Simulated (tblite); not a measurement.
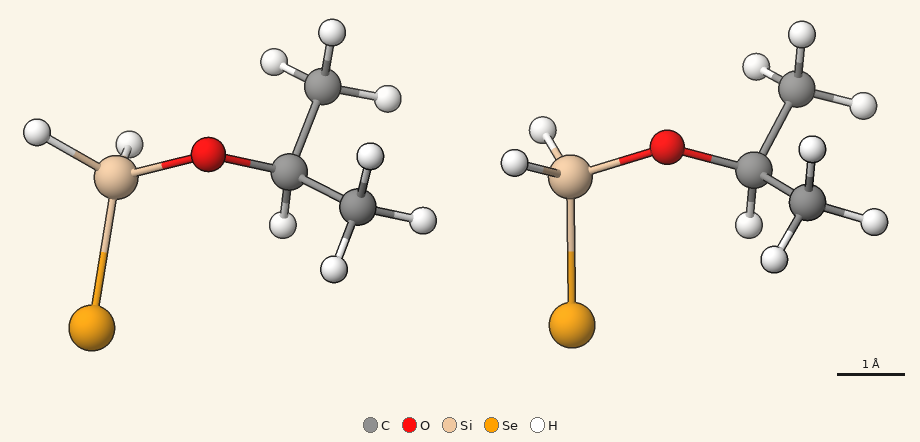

Two geometries of C3H9OSeSi (multiplicity 2), drawn at one scale. One is the start of a relaxation, the other its converged end. The picture is a ball-and-stick view, seen at a tilt.

Method: GFN2-xTB geometry optimisation, gas phase in tblite 0.8.0. 

Question: Which geometry has the lower energy?

Answer: The right one is the relaxed one. The atom that moves furthest after the best rigid fit is an H atom (0.86 Å). Largest moves by element: H 0.86 Å, Se 0.53 Å, O 0.41 Å, C 0.25 Å, Si 0.13 Å. Among the contacts that change: O–Si 1.742 → 1.604 Å, C–H 1.119 → 1.086 Å, H–Si 1.480 → 1.449 Å, C–H 1.128 → 1.101 Å. Bond angles that change, for instance: C–O–Si 110.7° → 131.4°, H–Si–H 108.8° → 116.1°, O–Si–H 108.4° → 102.4°. Among other motions, groups turn about O–Si by about 40°. After 94 geometry steps the energy has fallen by 49.2 kJ/mol. The run took 0.65 s on 1 thread of Intel(R) Xeon(R) Platinum 8488C, on a shared host.
